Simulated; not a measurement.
# Sc2C monolayer: phonon inputs changed

Which inputs matter for the phonons of Sc2C monolayer, and which break the run?

Method: DFT PBEsol, scalar-relativistic, plane waves, PAW.

**1. Set-up**

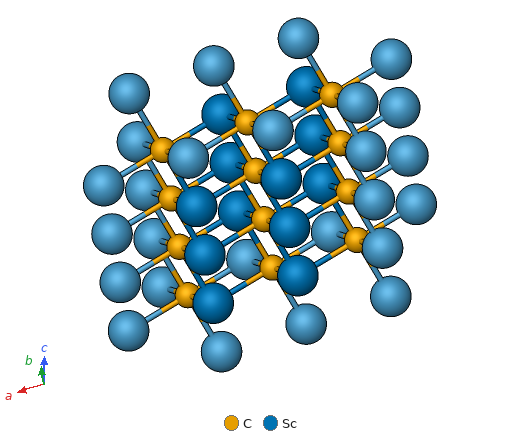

The cell as given, from a free direction (carbon orange, scandium blue). 2×3×1 cells are drawn. Some periodic images of atoms are drawn too.

The cell holds 3 atoms: 1 C and 2 Sc. Cell: a = 3.276 Å, b = 3.276 Å, c = 28.600 Å, α = 90.0°, β = 90.0°, γ = 120.0°. Vacuum lies along c.

**2. Response at finite wavevector**

The cell comes from relaxations at this level that are not shown. Stability and thermal properties need the whole zone. Linear response on a 6×6×1 q mesh gives force constants as far as a supercell of that size would.

input.yaml reads:

```yaml
crystal:
  lattice:
    - [3.2763015977, 0.0, 0.0]
    - [-1.6381507989, 2.8373604141, 0.0]
    - [0.0, 0.0, 28.6]
  atoms:
    - { symbol: C, position: [0.0, 0.0, 0.3496503497] }
    - { symbol: Sc, position: [0.3333333333, 0.6666666667, 0.3918202981] }
    - { symbol: Sc, position: [0.6666666667, 0.3333333333, 0.3074804012] }
  periodic: [true, true, false]
kpoints:
  mp_grid: { grid: [18, 18, 1] }
hamiltonian:
  xc: pbesol
scf:
  occupations: { method: methfessel_paxton, width: 0.15 }
output:
  eigenvalues: true
phonons:
  method: dfpt
  qmesh: [6, 6, 1]
  temperatures: { t_max: 1000, t_step: 50 }
  qpath:
    path:
      - [0.0, 0.0, 0.0]
      - [0.5, 0.0, 0.0]
      - [0.33333333, 0.33333333, 0.0]
      - [0.0, 0.0, 0.0]
    npoints: 10
```

On the command line:

```sh
$ dft run input.yaml --threads 8 --pin off --max-ram 14336MiB --backend cpu --events-out ev --progress --plain --runs-dir out
```

Numbers of over 12 decimals in the logs are rounded to 6 here.

Log:

```text
Warning: crystal.symmetry: narrowed to the stabiliser of the run's FFT grids — unitary ops 12 → 6. A phonons.method: dfpt run fills in the rows of the dynamical matrix that it does not solve by its symmetry operations, which is exact only for operations that map its FFT grids onto themselves: filled in by any other, the frequencies could depend on the order in which like atoms are typed, or, by more than the grids' own error, on where the crystal sits among the grids' points. Excluded: 6 operations. The run can therefore solve more perturbations, solve them on more k-points, or both, and cost more. [rest of the remark cut]
Engine: dft, aarch64-unknown-linux-gnu
Pseudopotentials: kind: paw
Pseudopotential: C, paw, valence charge 4, recommended cutoff 420 eV (normal), C.paw
Pseudopotential: Sc, paw, valence charge 11, recommended cutoff 420 eV (normal), Sc.paw
Functional definition: PBEsol
  exchange = pbesol_x
  correlation = pbesol_c
Crystal: 3 atoms, lattice volume = 265.867 Å³
Basis set: ecut = 420 eV, 5303 PW (Γ), exchange–correlation on 48×48×384 points (8 copies of the dense FFT grid, shifted against one another)
Bands: 17, of which v1, the nominal top of the filled ones, is band 13 counted from 1 (12 counted from 0)
Symmetry: 12 space group operations
k-points: 37 of 324 (irreducible under 6 space group operations, time reversal used)
Non-local potential: C, projectors of the file, l = 0: 2, l = 1: 2, l = 2: 1
Non-local potential: Sc, projectors of the file, l = 0: 3, l = 1: 2, l = 2: 3, l = 3: 1
PAW form: soft (Blöchl's): semilocal exchange-correlation on the pseudo side does not see the compensation charge
PAW frozen core: C, regenerated for the run's functional, and the local potential with it (the file was generated under x = pbe(κ = 0.804, μ = 0.219515), c = pbe(β = 0.066725))
PAW frozen core: Sc, regenerated for the run's functional, and the local potential with it (the file was generated under x = pbe(κ = 0.804, μ = 0.219515), c = pbe(β = 0.066725))
PAW one-centre angular grid: C, 110 points (default); XC on 64 Gauss nodes
PAW one-centre angular grid: Sc, 590 points (default); XC on 64 Gauss nodes
Initial density: superposition of atomic densities (neutral atoms: chi_scale 0, normalization atom), corrected by the library's trained network
Initial wavefunctions: pseudopotential atomic-orbital guess
Functional: x = pbesol(κ = 0.804, μ = 0.123457), c = pbesol(β = 0.046)
SCF iter   1: F=—  HF=-4469.630650 eV  |F-HF|=—  |Δ(HF+E_count)|=         —  Δρ=3.80e-3  dr2=8.51e-2  ethr=1.77e-3  ⟨swp⟩=8.1  Hψ=4000  notcnv=0
preconditioner: auto → LDOS  [metal: Δε(μ)=0.022 eV  Ē_g=4.822 eV  σ=0.150 eV  W_gap=0.12  n_scr=16 (ndim 8)  ℏωp=7.2 eV  f_vac=0.725  D(μ)=2.96/eV (n_scr^D=12)  β→1.0]
SCF iter   2: F=—  HF=-4469.623475 eV  |F-HF|=—  |Δ(HF+E_count)|=   7.17e-3  S|Δr|=    0.00e0  Δρ=2.79e-3  dr2=2.64e-2  ethr=3.27e-4  ⟨swp⟩=3.1  Hψ=1419  notcnv=0
SCF iter   3: F=—  HF=-4469.619505 eV  |F-HF|=—  |Δ(HF+E_count)|=   3.97e-3  S|Δr|=    0.00e0  Δρ=6.21e-4  dr2=1.30e-3  ethr=1.02e-4  ⟨swp⟩=2.6  Hψ=924  notcnv=0
SCF iter   4: F=—  HF=-4469.619569 eV  |F-HF|=—  |Δ(HF+E_count)|=   6.37e-5  S|Δr|=    0.00e0  Δρ=1.45e-4  dr2=1.07e-4  ethr=5.00e-6  ⟨swp⟩=3.2  Hψ=1068  notcnv=0
SCF iter   5: F=—  HF=-4469.619616 eV  |F-HF|=—  |Δ(HF+E_count)|=   4.68e-5  S|Δr|=    0.00e0  Δρ=6.75e-5  dr2=3.03e-5  ethr=4.11e-7  ⟨swp⟩=3.5  Hψ=1271  notcnv=0
SCF iter   6: F=—  HF=-4469.619616 eV  |F-HF|=—  |Δ(HF+E_count)|=   1.71e-7  S|Δr|=    0.00e0  Δρ=1.65e-5  dr2=2.78e-6  ethr=1.17e-7  ⟨swp⟩=2.5  Hψ=1163  notcnv=0
SCF iter   7: F=—  HF=-4469.619615 eV  |F-HF|=—  |Δ(HF+E_count)|=   1.58e-6  S|Δr|=    0.00e0  Δρ=1.20e-5  dr2=7.29e-7  ethr=1.07e-8  ⟨swp⟩=2.9  Hψ=1243  notcnv=0
SCF iter   8: F=—  HF=-4469.619615 eV  |F-HF|=—  |Δ(HF+E_count)|=   3.05e-8  S|Δr|=    0.00e0  Δρ=2.42e-6  dr2=1.91e-8  ethr=2.81e-9  ⟨swp⟩=2.4  Hψ=1103  notcnv=0
SCF iter   9: F=—  HF=-4469.619615 eV  |F-HF|=—  |Δ(HF+E_count)|=   6.37e-8  S|Δr|=    0.00e0  Δρ=8.95e-7  dr2=2.49e-9  ethr=7.33e-11  ⟨swp⟩=3.6  Hψ=1471  notcnv=0
SCF iter  10: F=—  HF=-4469.619615 eV  |F-HF|=—  |Δ(HF+E_count)|=   6.42e-9  S|Δr|=    0.00e0  Δρ=1.42e-7  dr2=5.41e-11  ethr=9.59e-12  ⟨swp⟩=3.2  Hψ=1336  notcnv=0
SCF iter  11: F=-4469.619615 eV  HF=-4469.619615 eV  |F-HF|=5.00e-11  |Δ(HF+E_count)|=  4.26e-10  S|Δr|=    0.00e0  Δρ=3.88e-8  dr2=3.23e-12  ethr=1.00e-12  ⟨swp⟩=11.9  Hψ=4488  notcnv=0
SCF 1 converged in 11 iterations: F = -4469.619615 eV  dr2 = 3.23e-12
  greatest PAW one-centre occupation: 0.998 electrons in one spin orbital (limit 2), on the Sc atom at site 2 (counted from 0), in its partial waves of l = 0
phonons: the bands overlap, so this run is a metal and interpolates without the dipole-dipole term. If the crystal is really an insulator or semiconductor, its LO-TO splitting is missing
NSCF: frozen V_eff on 37 k-points
WARN: eigensolver did not converge in 5 slots of this pass, the one above among them; of largest residual over every band (k=35): 1 band(s) unlocked (lowest unlocked band 16, counted from 0; max residual 1.08e-4 eV among the unlocked bands, 1.08e-4 eV over every band); of lowest unlocked band (k=5): band 16
NSCF: frozen V_eff on 91 k-points
DFPT response loops at q = (0, 0, 0) (fractional): preconditioner auto → none (partly filled bands, converged f_vac=0.720); β = 0.50; Broyden in place of MSR1
NSCF: frozen V_eff on 342 k-points
DFPT response loops at q = (0, 0.166667, 0) (fractional): mixed as the last ones told, above
NSCF: frozen V_eff on 342 k-points
DFPT response loops at q = (0, 0.333333, 0) (fractional): mixed as the last ones told, above
NSCF: frozen V_eff on 182 k-points
DFPT response loops at q = (0, -0.5, 0) (fractional): mixed as the last ones told, above
NSCF: frozen V_eff on 648 k-points
DFPT response loops at q = (0.166667, 0.166667, 0) (fractional): mixed as the last ones told, above
NSCF: frozen V_eff on 648 k-points
DFPT response loops at q = (0.166667, 0.333333, 0) (fractional): mixed as the last ones told, above
NSCF: frozen V_eff on 342 k-points
DFPT response loops at q = (0.333333, 0.333333, 0) (fractional): mixed as the last ones told, above
SCF converged after 11 iterations
Stability not checked: this state was not tested for a lower state beside it, because cold or Methfessel-Paxton smearing, or corrected tetrahedra, fill the levels in a way that the test cannot read (fill_not_monotonic; see scf.lower_state_search)
Free energy (F): -4469.619615 eV
Harris-Foulkes:  -4469.619615 eV  (|F-HF|=5.00e-11)
Internal energy: -4469.623717 eV  (E = F + TS)
E sigma→0 (E₀):  -4469.620640 eV
Entropy (-TS):   0.004102 eV (1.367 meV/atom)
Fermi energy:    -4.150064 eV
--- Per-component energies (eV) ---
  E_band       = -670.746769
  E_kinetic    = 612.575704
  E_local      = -39564.893252  (includes V_loc(G=0)·N_el)
  E_nonlocal   = 194.588039
  E_hartree    = 19321.278282
  E_xc         = -255.066203
  E_vxc        = -317.373043  (∫ρ·V_xc dr)
  E_paw        = -1959.007386  (= ΣΔE_a)
  E_vpaw       = -238.200989  (= ΣTr[D̂ρ^β])
  E_aug_tail   = 0.000031  (compensation charges beyond the density's cutoff)
  E_ewald      = 17180.621918
  E_core_change = 0.279151  (= ΣΔE_core)
  E_smearing   = 0.004102  (= −TS)
  E_closure    = 0.000000  (closes the sum)
  Σ components = -4469.619615   (vs F -4469.619615, Δ=0.00e0)
--- Band table (eV; the first three rows and the last of 37) ---
  k-point 0: bands = [... 9 lower, -8.5836, -5.8222, -5.8222, -5.2133, -4.4928, -2.7805, -2.5219, -2.5219]
  k-point 1: bands = [... 9 lower, -8.5205, -5.9860, -5.8135, -5.0865, -4.4751, -2.7643, -2.6125, -2.4804]
  k-point 2: bands = [... 9 lower, -8.3373, -6.3069, -5.7913, -4.8696, -4.4176, -2.8952, -2.6870, -2.3619]
  k-point 36: bands = [... 9 lower, -7.0775, -7.0775, -6.2325, -3.6097, -3.6097, -3.5332, -2.3140, -1.2598]
--- Phonons (Γ-DFPT): 6 representative perturbations + reference (Σ response iterations 32) ---
  ASR residual: 6.920e-5 → 0.000e0 eV/Å²; symmetrization residual: 5.606e-6 eV/Å²
  The last average, over the group as it would stand without the narrowing to the FFT grids, took up to 4.679e-6 eV/Å² of the zone centre's force constants
  ASR residual per site (eV/Å²): 1.92e-5 5.98e-5 6.92e-5
  Γ frequencies (cm⁻¹): 0.00 0.00 0.00 216.22 216.22 294.13 300.94 495.98 495.98
--- Phonons (arbitrary-q DFPT): 7 irreducible q on the 6×6×1 mesh ---
  q = [0.0000, 0.0000, 0.0000] (star 1, of the zone-centre solve; hermiticity 1.17e-6, symmetrization 5.74e-11, taken by the last average 4.88e-7): -0.00 0.00 0.00 216.22 216.22 294.13 300.94 495.98 495.98
  q = [0.0000, 0.1667, 0.0000] (star 6, 9 solved perturbations on 171 of 324 k-point pairs; hermiticity 1.65e-6, symmetrization 4.55e-10, taken by the last average 4.88e-7): 41.40 89.92 129.30 218.44 222.67 294.56 382.05 489.89 496.74
  q = [0.0000, 0.3333, 0.0000] (star 6, 9 solved perturbations on 171 of 324 k-point pairs; hermiticity 1.84e-6, symmetrization 2.86e-10, taken by the last average 4.54e-7): 121.89 159.40 178.01 215.69 234.69 298.59 429.49 486.52 538.29
  q = [0.0000, -0.5000, 0.0000] (star 3, 9 solved perturbations on 91 of 324 k-point pairs; hermiticity 1.10e-6, symmetrization 1.51e-10, taken by the last average 3.49e-7): 158.50 197.99 203.30 212.36 259.47 280.57 425.52 490.59 574.38
  q = [0.1667, 0.1667, 0.0000] (star 6, 6 solved perturbations in 1485 linear systems a pass and spin channel, the states on 324 of 324 k-point pairs; hermiticity 3.80e-7, symmetrization 5.29e-10, taken by the last average 4.20e-7): 98.77 153.22 174.32 221.63 231.55 297.07 414.79 491.95 518.52
  q = [0.1667, 0.3333, 0.0000] (star 12, 9 solved perturbations on 324 of 324 k-point pairs: no pair is spared here; hermiticity 7.22e-7, symmetrization 0.00e0, taken by the last average 3.62e-7): 160.41 197.83 204.71 222.49 243.41 286.79 427.93 500.52 551.96
  q = [0.3333, 0.3333, 0.0000] (star 2, 6 solved perturbations in 705 linear systems a pass and spin channel, the states on 171 of 324 k-point pairs; hermiticity 1.29e-6, symmetrization 6.32e-8, taken by the last average 3.93e-7): 191.70 215.63 215.63 239.43 239.43 283.87 414.69 529.83 529.83
  sum rule: each row above includes the acoustic sum rule's correction from the zone centre's row sums; it moved no ω² by more than (0.66 cm⁻¹)²
  mesh force constants: q→R imaginary residual 1.45e-18; ASR residual 6.920e-5 → 0.000e0 eV/Å²; symmetrization residual 5.329e-15 eV/Å²
  interpolated dispersion: 31 rows × 9 modes
  density of states and harmonic sums: on the 24×24×1 q-mesh, interpolated from the force constants of a 6×6×1 supercell (no non-analytic term)
  largest difference from the sums on the solved wave vectors: F 2.46e-2 eV, S 3.13e-5 and C_V 6.73e-6 eV/K
  zero-point energy: 0.164504 eV/cell   skipped modes (ω ≤ 0): 3   left out of the sums: 5.79e-4 of the cell's modes: C_V's classical limit lies that fraction below 3 k_B per atom; for a crystal, a wire or a layer, F and S can be off by more, and a phonons.interpolated_qmesh denser along its periods is the remedy for the sampling
```

Elapsed: 9.8 min, on 8 threads of Arm Neoverse V2, shared host; peak memory 3.4 GiB.

Numbers from this step:

```
gap on the k-mesh                                          : 0 eV
sum-rule residual before enforcement                       : 6.92e-5 eV/Å²
lowest frequency on the path                               : 0 cm⁻¹
point group                                                : -3m
highest frequency on the path or at a solved wavevector    : 574.4 cm⁻¹
mean frequency                                             : 295 cm⁻¹
area per atom                                              : 3.099 Å²
highest optical mode at the zone centre (no LO-TO term)    : 496.0 cm⁻¹
lowest optical zone-centre mode                            : 216.2 cm⁻¹
lowest mode on the q mesh (acoustic modes at Γ apart)      : 41.4 cm⁻¹
zero-point energy per atom                                 : 54.83 meV
heat capacity at 300 K                                     : 20.71 J/(mol atoms K)
vibrational entropy at 300 K                               : 22.22 J/(mol atoms K)
edges of the widest gap between branches, on path and mesh : 430.4, 486.2 cm⁻¹
```

Frequencies (cm⁻¹) solved at each irreducible wavevector; negative means imaginary. Frequencies by wavevector, by row:

| q in reciprocal lattice units | star | mode 1 | mode 2 | mode 3 | mode 4 | mode 5 | mode 6 | mode 7 | mode 8 | mode 9 |
| --- | --- | --- | --- | --- | --- | --- | --- | --- | --- | --- |
| 0 0 0 | 1 | 0 | 0 | 0 | 216.2 | 216.2 | 294.1 | 300.9 | 496 | 496 |
| 0 0.1667 0 | 6 | 41.4 | 89.9 | 129.3 | 218.4 | 222.7 | 294.6 | 382.1 | 489.9 | 496.7 |
| 0 0.3333 0 | 6 | 121.9 | 159.4 | 178 | 215.7 | 234.7 | 298.6 | 429.5 | 486.5 | 538.3 |
| 0 -0.5 0 | 3 | 158.5 | 198 | 203.3 | 212.4 | 259.5 | 280.6 | 425.5 | 490.6 | 574.4 |
| 0.1667 0.1667 0 | 6 | 98.8 | 153.2 | 174.3 | 221.6 | 231.6 | 297.1 | 414.8 | 491.9 | 518.5 |
| 0.1667 0.3333 0 | 12 | 160.4 | 197.8 | 204.7 | 222.5 | 243.4 | 286.8 | 427.9 | 500.5 | 552 |
| 0.3333 0.3333 0 | 2 | 191.7 | 215.6 | 215.6 | 239.4 | 239.4 | 283.9 | 414.7 | 529.8 | 529.8 |

Symmetry leaves 7 wavevectors to solve. The lowest mode among them, the acoustic zeros apart, lies at q = (0, 0.167, 0) and is real, 41.4 cm⁻¹.

[end of part 1 of 2]

[Logs are printed without paths, hosts, clocks, repeated set-up lines and the standing remarks that a program may print on its own settings, such as how far it seeks lower states.]

[Hosts, paths, dates, database ids (printed as entryN), source tags and the programs' standing remarks are cut or masked in the printed files.]
